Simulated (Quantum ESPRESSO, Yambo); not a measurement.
# Excitons of Te2Mo (2H monolayer): kernels and approximations, part 3 of 4

Aim: follow the lowest exciton of Te2Mo (2H monolayer) as the mesh is refined.

Quantum ESPRESSO 7.5 and Yambo 5.3.0; PBE and many-body steps on it, plane waves. Known limits of the many-body steps: not at the basis limit; no spin-orbit coupling; bindings not settled in the k mesh.

So far. Step 10 (Finite momentum (q 3)): The lowest state lies at 1.552 eV.

**11. RPA with local fields (no direct term)**

Level of this step: Bethe-Salpeter equation on PBE with a scissors shift, plane waves, norm-conserving pseudopotentials (Yambo).

The input, bse8.in:

```
optics
bss
bse
em1s
dipoles
rim_cut
rim_w
RandQpts= 3000000
RandGvec= 100 RL
CUTGeo= "slab z"
RandGvecW= 9 RL
Chimod= "HARTREE"
BSKmod= "HARTREE"
BSEmod= "resonant"
BSSmod= "h"
BSENGexx= 30 Ry
BSENGBlk= 6 Ry
% BSEQptR
 1 | 1 |
%
% BSEBands
 26 | 37 |
%
% BEnRange
 0 | 7 | eV
%
% BDmRange
 0.1 | 0.1 | eV
%
BEnSteps= 141
% BLongDir
 1 | 0 | 0 |
%
% BndsRnXs
 1 | 71 |
%
NGsBlkXs= 6 Ry
% LongDrXs
 1 | 1 | 0 |
%
% KfnQP_E
 0.675 | 1.0 | 1.0 |
%
BSHayTrs= -0.02
```

Launch:

```
$ OMP_NUM_THREADS=1 mpirun -n 4 yambo -F bse8.in -J bse8,bse2_W -C bse8 > bse8.log
```

What it wrote:

```text
 Yambo, version 5.3.0

 [02] CORE Variables Setup
 =========================

  [... cell, symmetries and grids as in the set-up ...]

  [02.05] Energies & Occupations
  ==============================

  [X] === General ===
  [X] Electronic Temperature                        :  0.000000  0.000000 [eV K]
  [X] Bosonic    Temperature                        :  0.000000  0.000000 [eV K]
  [X] Finite Temperature mode                       : no
  [X] El. density                                   :  0.33221E+24 [cm-3]
[...]
q_min[ 1 ]:  0.16667      0.15094E-11   0.0000     [rlu]
     0.166667  0.083333  0.000000 [iku]
    q_min[ 2 ]:  0.27625E-18  0.16667       0.0000     [rlu]
    -0.16216E-10  0.16667       0.0000     [iku]
    G-vectors :   9

    [09.01.05.02] Main kernel loop
    ==============================

   [09.01.06] BSE solver(s) @q1
   ============================

   [09.01.07] Haydock Solver in the optics basis @q1 using the hermitian scheme
   ============================================================================

   Accuracy (requested)      : -0.020000 [o/o]
   Accuracy (reached)        :  0.019168 [o/o]
   Iterations                :   90

 [12] Game Over & Game summary
```

Numbers from this step:

```yaml
transitions_in_the_window: 1296
direct_gap_of_the_transition_levels: 1.745 eV
```

The Im polarisability of the sheet has structure finer than the step of the table below, so its rows give means over 0.5 eV, whole bins alone (the curve runs from 0 to 7 eV). Peaks (eV: height): BSE 1.75: 13.5, 2.60: 21.8, 3.45: 35.2, 3.95: 22.4, 4.55: 25.4, 5.70: 17.7; no electron-hole interaction 1.75: 18.1, 2.40: 31.4, 3.45: 35.1, 4.50: 29.1, 5.65: 18.6.

Sheet polarisability (bohr); field along x; broadening 0.1 eV; transition window only. Limits: finite bands, cutoff and mesh; no spin-orbit coupling. The Im polarisability of the sheet by photon energy; means over each step:

| photon energy (eV) | BSE | no electron-hole interaction |
| --- | --- | --- |
| 0.5 | 0.338 | 0.391 |
| 1.0 | 0.632 | 0.775 |
| 1.5 | 3.80 | 5.64 |
| 2.0 | 6.53 | 8.07 |
| 2.5 | 17.4 | 21.9 |
| 3.0 | 18.7 | 17.9 |
| 3.5 | 27.4 | 26.7 |
| 4.0 | 18.2 | 16.6 |
| 4.5 | 17.5 | 19.0 |
| 5.0 | 13.4 | 14.5 |
| 5.5 | 14.3 | 14.3 |
| 6.0 | 8.63 | 5.93 |
| 6.5 | 3.30 | 2.31 |

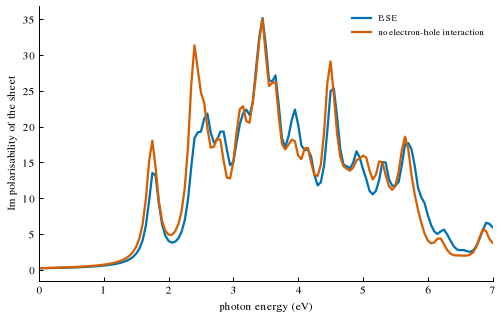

Im polarisability of the sheet against photon energy.

**12. One G vector in the direct term**

The input, bse9.in:

```
optics
bss
bse
em1s
dipoles
rim_cut
rim_w
RandQpts= 3000000
RandGvec= 100 RL
CUTGeo= "slab z"
RandGvecW= 9 RL
Chimod= "HARTREE"
BSKmod= "SEX"
BSEmod= "resonant"
BSSmod= "d"
BSENGexx= 30 Ry
BSENGBlk= 1 RL
% BSEQptR
 1 | 1 |
%
% BSEBands
 26 | 35 |
%
% BEnRange
 0 | 5 | eV
%
% BDmRange
 0.1 | 0.1 | eV
%
BEnSteps= 101
% BLongDir
 1 | 0 | 0 |
%
% BndsRnXs
 1 | 71 |
%
NGsBlkXs= 6 Ry
% LongDrXs
 1 | 1 | 0 |
%
% KfnQP_E
 0.675 | 1.0 | 1.0 |
%
WRbsWF
```

Launch:

```
$ OMP_NUM_THREADS=1 mpirun -n 4 yambo -F bse9.in -J bse9,bse2_W -C bse9 > bse9.log
```

What it wrote:

```text
 Yambo, version 5.3.0

 [02] CORE Variables Setup
 =========================

  [... cell, symmetries and grids as in the set-up ...]

  [02.05] Energies & Occupations
  ==============================

  [X] === General ===
  [X] Electronic Temperature                        :  0.000000  0.000000 [eV K]
  [X] Bosonic    Temperature                        :  0.000000  0.000000 [eV K]
  [X] Finite Temperature mode                       : no
  [X] El. density                                   :  0.33221E+24 [cm-3]
  [X] Fermi Level                                   :  2.609119 [eV]

  [X] === Gaps and Widths ===
  [X] Conduction Band Min                           :  1.069542 [eV]
  [X] Valence Band Max                              :  0.000000 [eV]
  [X] Filled Bands                                  :  31
  [X] Empty Bands                                   :   32  118
  [X] Direct Gap                                    :  1.069542 [eV]
  [X] Direct Gap localized at k                     :   7
  [X] Indirect Gap                                  :  1.069542 [eV]
  [X] Indirect Gap between kpts                     :   7   7
  [X] Last valence band width                       :  0.685569 [eV]
  [X] 1st conduction band width                     :  1.949223 [eV]

 [03] Transferred momenta grid and indexing
 ==========================================

 IBZ Q-points                                      :   7
 BZ  Q-points                                      :   36

 K/Q-points units:
 rlu = crystal or reduced units; cc = cartesian coordinates; iku = interal k-units

 Q [1]          [rlu]:  0.000000  0.000000  0.000000
 Q [2]          [rlu]:  0.27625E-18  0.16667       0.0000
 Q [3]          [rlu]:  0.55249E-18  0.33333       0.0000
[...]
[K+QP] === Gaps and Widths ===
  [K+QP] Conduction Band Min                        :  1.744542 [eV]
  [K+QP] Valence Band Max                           :  0.000000 [eV]
  [K+QP] Filled Bands                               :  31
  [K+QP] Empty Bands                                :   32  118
  [K+QP] Direct Gap                                 :  1.744542 [eV]
  [K+QP] Direct Gap localized at k                  :   7
  [K+QP] Indirect Gap                               :  1.744542 [eV]
  [K+QP] Indirect Gap between kpts                  :   7   7
  [K+QP] Last valence band width                    :  0.685569 [eV]
  [K+QP] 1st conduction band width                  :  1.949223 [eV]

  [coarse-grid] Minimum Bare Gap        [ev]:  1.069542
  [coarse-grid] Minimum Gap Correction  [ev]:  0.675000

  Eqp @ K [1]
  -159.1747 -159.1747 -109.2230 -109.2230 -109.2230 -109.2230 -109.1531 -109.1531
  -60.71729 -36.52234 -36.52234 -36.51218 -36.51218 -36.45937 -36.45937 -36.44934
  -36.44934 -36.43720 -36.42895 -34.85744 -34.73245 -34.73245 -12.51418 -11.59391
[...]
Eqp @ K [2]
[...]
Eqp @ K [3]
[...]
Eqp @ K [4]
[...]
Eqp @ K [5]
[...]
Eqp @ K [6]
[...]
Eqp @ K [7]
[...]
12.50006  12.54605  12.81405  13.04188  13.09225  13.15721  14.27720  14.52159
   14.80564  15.00328  15.18360  15.27761  16.63820  18.09133  18.28842  18.33696

 [07] Dipoles
 ============

  [07.01] Setup: observables and procedures
  =========================================

  [WARNING] [r,Vnl^pseudo] included in position and velocity dipoles.

  [WARNING] In case H contains other non local terms, these are neglected

 [08] Static Dielectric Matrix
 =============================

    [09.01.05.03] Main kernel loop
    ==============================

    [09.01.05.04] Wave-Function Phases
    ==================================

    [BSE] WF phases found       :  73.09524 [o/o]

   [09.01.06] BSE solver(s) @q1
   ============================

   [09.01.07] Diago Solver @q1
   ===========================

 [12] Game Over & Game summary
```

The run ended normally, though the input holds a fault or crude settings.

The fault put into this input: one G vector in the direct term.

**13. Empty states on the mesh, 9×9×1 mesh, 53 bands**

This step: Quantum ESPRESSO 7.5; DFT, PBE, plane waves, norm-conserving pseudopotentials.

The input, pw.in:

```
&control
  calculation = 'nscf'
  prefix = 'x'
  outdir = 'o'
  pseudo_dir = 'pseudo'
/
&system
  ibrav = 0
  nat = 3
  ntyp = 2
  ecutwfc = 88.0
  nbnd = 53
  force_symmorphic = .true.
/
&electrons
  conv_thr = 1e-9
  electron_maxstep = 80
  diago_full_acc = .true.
  diago_thr_init = 5e-6
/
ATOMIC_SPECIES
  Mo 95.95 Mo.upf
  Te 127.6 Te.upf
CELL_PARAMETERS angstrom
  3.5604221049 0.0000000003 0.0000000000
  -1.7802110527 3.0834159909 0.0000000000
  0.0000000000 0.0000000000 17.0000000000
ATOMIC_POSITIONS crystal
  Mo 0.3333333333 0.6666666667 0.5000000000
  Te 0.6666666667 0.3333333333 0.6064934401
  Te 0.6666666667 0.3333333333 0.3935065599
K_POINTS automatic
  9 9 1 0 0 0
```

Launch:

```
$ OMP_NUM_THREADS=1 mpirun -n 4 pw.x -nk 4 -in pw.in > pw.out
```

What it wrote:

```text
[banner, memory and clock lines left out]
Program PWSCF v.7.5 starts

     Atomic positions and unit cell read from directory:
     o/x.save/

     Message from routine setup:
     using ibrav=0 with symmetry is DISCOURAGED, use correct ibrav instead

     G-vector sticks info

     bravais-lattice index     =            0
     lattice parameter (alat)  =       6.7282  a.u.
     unit-cell volume          =    1259.4448 (a.u.)^3
     number of atoms/cell      =            3
     number of atomic types    =            2
     number of electrons       =        62.00
[...]
15.0522  15.3272  15.8321  15.8709  16.1729

          k =-0.0000 0.2566 0.0000 ( 17527 PWs)   bands (ev):

  -156.5656-156.5656-106.6139-106.6139-106.6139-106.6139-106.5440-106.5440
[...]
4.7229   4.8876   6.0016   7.4894   8.0267   8.9123   9.8228  10.1123
    10.4352  11.0387  12.0986  12.8613  13.2457  13.4503  14.2993  14.7051
    14.8047  15.0549  15.7706  16.0405  16.5151

          k =-0.0000 0.3849 0.0000 ( 17548 PWs)   bands (ev):

     [... further k-points ...]

     highest occupied, lowest unoccupied level (ev):     2.6091    3.6787

     XML data file, pseudopotentials, collected wavefunctions
```

Elapsed: 22 s, on 4 MPI ranks; peak memory 0.76 GiB; 90 s of CPU time.

This step gave:

| Property | Result |
| --- | --- |
| gap | 1.070 eV |
| k of the valence top | 0.3333, 0.3333, 0 |
| k of the conduction bottom | 0.3333, 0.3333, 0 |
| least direct gap | 1.070 eV |
| k points computed | 12 |
| lowest point of the top converged band, above the valence top | 12.42 eV |

On this mesh the gap is 1.070 eV.

**14. Conversion and set-up**

This step: Yambo 5.3.0; conversion and set-up on PBE, plane waves, norm-conserving pseudopotentials.

Launch:

```
$ (cd o/x.save; p2y > p2y.log; mv SAVE ../..); yambo > setup.log
```

What it wrote:

```text
 Yambo, version 5.3.0

 [02] CORE Variables Setup
 =========================

  [02.01] Unit cells
  ==================

  Cell kind             :  HCP
  Atoms in the cell     :  Mo  Te
  number of Mo atoms    :  1
  number of Te atoms    :  2

  List of atomic masses
  Mass of Mo    :  95.95000
  Mass of Te    :  127.6000

  List of atomic coordinates    : [cc]
  Mo1       : -0.65136E-09   3.8845       16.063      order 1
  Te1       :   3.36411   1.94227  19.48381  order 2
  Te2       :   3.36411   1.94227  12.64153  order 3

[...]
K/Q-points units:
 rlu = crystal or reduced units; cc = cartesian coordinates; iku = interal k-units

 Q [ 1]         [rlu]:  0.000000  0.000000  0.000000
 Q [ 2]         [rlu]:  0.18416E-18  0.11111       0.0000
 Q [ 3]         [rlu]:  0.36833E-18  0.22222       0.0000
[...]
Q [ 8]         [rlu]:  0.111111  0.333333  0.000000
 Q [ 9]         [rlu]:  0.111111  0.444444  0.000000
 Q [10]         [rlu]:  0.222222  0.222222  0.000000
 Q [11]         [rlu]:  0.222222  0.333333  0.000000
 Q [12]         [rlu]:  0.333333  0.333333  0.000000

  [03.01] X indexes
  =================

   [03.01.01] Sigma indexes
   ========================

 [06] Game Over & Game summary
```

**15. k mesh (9×9×1)**

This step: Bethe-Salpeter equation on PBE with a scissors shift, plane waves, norm-conserving pseudopotentials.

The input, bse10.in:

```
optics
bss
bse
em1s
dipoles
rim_cut
rim_w
RandQpts= 3000000
RandGvec= 100 RL
CUTGeo= "slab z"
RandGvecW= 9 RL
Chimod= "HARTREE"
BSKmod= "SEX"
BSEmod= "resonant"
BSSmod= "d"
BSENGexx= 30 Ry
BSENGBlk= 4 Ry
% BSEQptR
 1 | 1 |
%
% BSEBands
 26 | 35 |
%
% BEnRange
 0 | 6 | eV
%
% BDmRange
 0.1 | 0.1 | eV
%
BEnSteps= 121
% BLongDir
 1 | 0 | 0 |
%
% BndsRnXs
 1 | 53 |
%
NGsBlkXs= 4 Ry
% LongDrXs
 1 | 1 | 0 |
%
% KfnQP_E
 0.675 | 1.0 | 1.0 |
%
WRbsWF
```

Launch:

```
$ OMP_NUM_THREADS=1 mpirun -n 4 yambo -F bse10.in -J bse10 -C bse10 > bse10.log
```

What it wrote:

```text
 Yambo, version 5.3.0

 [02] CORE Variables Setup
 =========================

  [... cell, symmetries and grids as in the set-up ...]

  [02.05] Energies & Occupations
  ==============================

  [X] === General ===
  [X] Electronic Temperature                        :  0.000000  0.000000 [eV K]
  [X] Bosonic    Temperature                        :  0.000000  0.000000 [eV K]
  [X] Finite Temperature mode                       : no
  [X] El. density                                   :  0.33221E+24 [cm-3]
[...]
< -Wc [G = 5,G`=0] >-0.300216E-4  0.00000 * < -Wc [G = 6,G`=0] > 0.104618E-3  0.00000
     < -Wc [G = 7,G`=0] > 0.104618E-3  0.00000 * < -Wc [G = 8,G`=0] >-0.743257E-5  0.00000
     < -Wc [G = 9,G`=0] >-0.743257E-5  0.00000

    [09.01.05.04] Screened interaction header I/O
    =============================================

    [09.01.05.05] Main kernel loop
    ==============================

    [09.01.05.06] Wave-Function Phases
    ==================================

    [BSE] WF phases found       :  84.16667 [o/o]

   [09.01.06] BSE solver(s) @q1
   ============================

   [09.01.07] Diago Solver @q1
   ===========================

 [12] Game Over & Game summary
```

This step gave:

```yaml
transitions_in_the_window: 1944
direct_gap_of_the_transition_levels: 1.745 eV
lowest_state: 1.231 eV
first_strong_exciton_over_a_fiftieth_of_the_strongest_listed: 1.231 eV
binding_of_the_lowest_state_below_the_direct_gap: 0.5133 eV
```

The lowest state lies at 1.231 eV, 0.513 eV under the direct gap.

The window of bands is narrower than in the first exciton run, so this row is not like for like with it.

**16. Empty states on the mesh, 12×12×1 mesh, 53 bands**

This step: Quantum ESPRESSO 7.5; DFT, PBE, plane waves, norm-conserving pseudopotentials.

pw.in: that of step 13 with these lines changed.

```diff
@@ -32,2 +32,2 @@
 K_POINTS automatic
-  9 9 1 0 0 0
+  12 12 1 0 0 0
```

Launch:

```
$ OMP_NUM_THREADS=1 mpirun -n 4 pw.x -nk 4 -in pw.in > pw.out
```

What it wrote:

```text
[banner, memory and clock lines left out]
Program PWSCF v.7.5 starts

     Atomic positions and unit cell read from directory:
     o/x.save/

     Message from routine setup:
     using ibrav=0 with symmetry is DISCOURAGED, use correct ibrav instead

     G-vector sticks info

     bravais-lattice index     =            0
     lattice parameter (alat)  =       6.7282  a.u.
     unit-cell volume          =    1259.4448 (a.u.)^3
     number of atoms/cell      =            3
     number of atomic types    =            2
     number of electrons       =        62.00
[...]
14.8732  15.3582  15.7906  16.0208  16.2009

          k =-0.0000 0.1925 0.0000 ( 17487 PWs)   bands (ev):

  -156.5656-156.5656-106.6139-106.6139-106.6139-106.6139-106.5440-106.5440
[...]
4.7506   5.2299   5.8856   7.2040   7.7034   8.6723   9.9116  10.6398
    10.6416  10.8755  11.9721  12.9586  13.0395  13.2010  13.8950  14.2628
    14.9418  15.2731  15.4650  16.0102  17.1453

          k =-0.0000 0.2887 0.0000 ( 17539 PWs)   bands (ev):

     [... further k-points ...]

     highest occupied, lowest unoccupied level (ev):     2.6091    3.6787

     XML data file, pseudopotentials, collected wavefunctions
```

Elapsed: 37 s, on 4 MPI ranks; peak memory 0.76 GiB; 2.5 min of CPU time.

This step gave:

* gap: 1.070 eV
* k of the valence top: 0.3333, 0.3333, 0
* k of the conduction bottom: 0.3333, 0.3333, 0
* least direct gap: 1.070 eV
* k points computed: 19
* lowest point of the top converged band, above the valence top: 12.42 eV

On this mesh the gap is 1.070 eV.

**17. Conversion and set-up**

This step: Yambo 5.3.0; conversion and set-up on PBE, plane waves, norm-conserving pseudopotentials.

Launch:

```
$ (cd o/x.save; p2y > p2y.log; mv SAVE ../..); yambo > setup.log
```

What it wrote:

```text
 Yambo, version 5.3.0

 [02] CORE Variables Setup
 =========================

  [02.01] Unit cells
  ==================

  Cell kind             :  HCP
  Atoms in the cell     :  Mo  Te
  number of Mo atoms    :  1
  number of Te atoms    :  2

  List of atomic masses
  Mass of Mo    :  95.95000
  Mass of Te    :  127.6000

  List of atomic coordinates    : [cc]
  Mo1       : -0.65136E-09   3.8845       16.063      order 1
  Te1       :   3.36411   1.94227  19.48381  order 2
  Te2       :   3.36411   1.94227  12.64153  order 3

[...]
rlu = crystal or reduced units; cc = cartesian coordinates; iku = interal k-units

 Q [ 1]         [rlu]:  0.000000  0.000000  0.000000
 Q [ 2]         [rlu]:  0.13812E-18  0.83333E-01   0.0000
 Q [ 3]         [rlu]:  0.27625E-18  0.16667       0.0000
[...]
Q [ 8]         [rlu]:  0.083333  0.083333  0.000000
 Q [ 9]         [rlu]:  0.083333  0.166667  0.000000
 Q [10]         [rlu]:  0.083333  0.250000  0.000000
     [... 7 further rows ...]
 Q [18]         [rlu]:  0.250000  0.333333  0.000000
 Q [19]         [rlu]:  0.333333  0.333333  0.000000

  [03.01] X indexes
  =================

   [03.01.01] Sigma indexes
   ========================

 [06] Game Over & Game summary
```

**18. k mesh (12×12×1)**

This step: Bethe-Salpeter equation on PBE with a scissors shift, plane waves, norm-conserving pseudopotentials.

bse11.in, as its differences from bse10.in of step 15:

```diff
@@ -24,3 +24,3 @@
 % BEnRange
- 0 | 6 | eV
+ 0 | 5 | eV
 %
@@ -29,3 +29,3 @@
 %
-BEnSteps= 121
+BEnSteps= 101
 % BLongDir
```

Launch:

```
$ OMP_NUM_THREADS=1 mpirun -n 4 yambo -F bse11.in -J bse11 -C bse11 > bse11.log
```

What it wrote:

```text
 Yambo, version 5.3.0

 [02] CORE Variables Setup
 =========================

  [... cell, symmetries and grids as in the set-up ...]

  [02.05] Energies & Occupations
  ==============================

  [X] === General ===
  [X] Electronic Temperature                        :  0.000000  0.000000 [eV K]
  [X] Bosonic    Temperature                        :  0.000000  0.000000 [eV K]
  [X] Finite Temperature mode                       : no
  [X] El. density                                   :  0.33221E+24 [cm-3]
[...]
< -Wc [G = 5,G`=0] >-0.186839E-4  0.00000 * < -Wc [G = 6,G`=0] > 0.666213E-4  0.00000
     < -Wc [G = 7,G`=0] > 0.666213E-4  0.00000 * < -Wc [G = 8,G`=0] >-0.324454E-5  0.00000
     < -Wc [G = 9,G`=0] >-0.324454E-5  0.00000

    [09.01.05.04] Screened interaction header I/O
    =============================================

    [09.01.05.05] Main kernel loop
    ==============================

    [09.01.05.06] Wave-Function Phases
    ==================================

    [BSE] WF phases found       :  87.36842 [o/o]

   [09.01.06] BSE solver(s) @q1
   ============================

   [09.01.07] Diago Solver @q1
   ===========================

 [12] Game Over & Game summary
```

Numbers from this step:

```
transitions in the window                                      : 3456
direct gap of the transition levels                            : 1.745 eV
lowest state                                                   : 1.282 eV
first strong exciton (over a fiftieth of the strongest listed) : 1.282 eV
binding of the lowest state below the direct gap               : 0.4623 eV
```

The lowest state lies at 1.282 eV, 0.462 eV under the direct gap.

The Im polarisability of the sheet has structure finer than the step of the table below, so its rows give means over 0.5 eV, whole bins alone (the curve runs from 0 to 5 eV). Peaks (eV: height): BSE 1.90: 28.9, 2.90: 43.6; no electron-hole interaction 2.40: 28.5, 3.45: 31.1, 4.00: 24.6.

Sheet polarisability (bohr); field along x; broadening 0.1 eV; transition window only. Limits: finite bands, cutoff and mesh; no spin-orbit coupling; exciton not shown settled in the k mesh. The Im polarisability of the sheet by photon energy; means over each step:

| photon energy (eV) | BSE | no electron-hole interaction |
| --- | --- | --- |
| 0.5 | 0.714 | 0.348 |
| 1.0 | 3.00 | 0.628 |
| 1.5 | 13.0 | 2.55 |
| 2.0 | 22.2 | 10.9 |
| 2.5 | 21.6 | 21.4 |
| 3.0 | 30.6 | 15.4 |
| 3.5 | 19.3 | 25.4 |
| 4.0 | 11.4 | 21.7 |
| 4.5 | 10.6 | 15.7 |

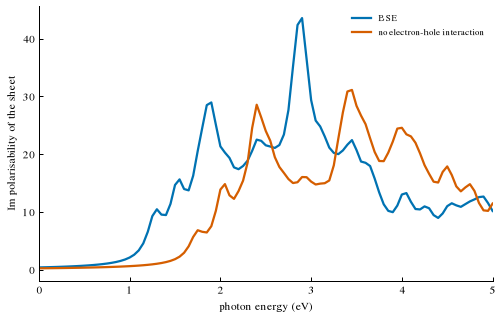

Im polarisability of the sheet, plotted against photon energy.

The window of bands is narrower than in the first exciton run, so this row is not like for like with it.

(Part 3 of 4 ends here.)

[Paths, hosts, dates, memory and timing lines, banners, echoed tables and standing remarks are left out of the program output.]

[Logs are printed without paths, hosts, clocks, repeated set-up lines and the standing remarks that a program may print on its own settings, such as how far it seeks lower states.]

[Runs of the session that timed out or met a known fault of the program may be left out.]

[Hosts, paths, dates, database ids (printed as entryN), source tags and the programs' standing remarks are cut or masked in the printed files.]
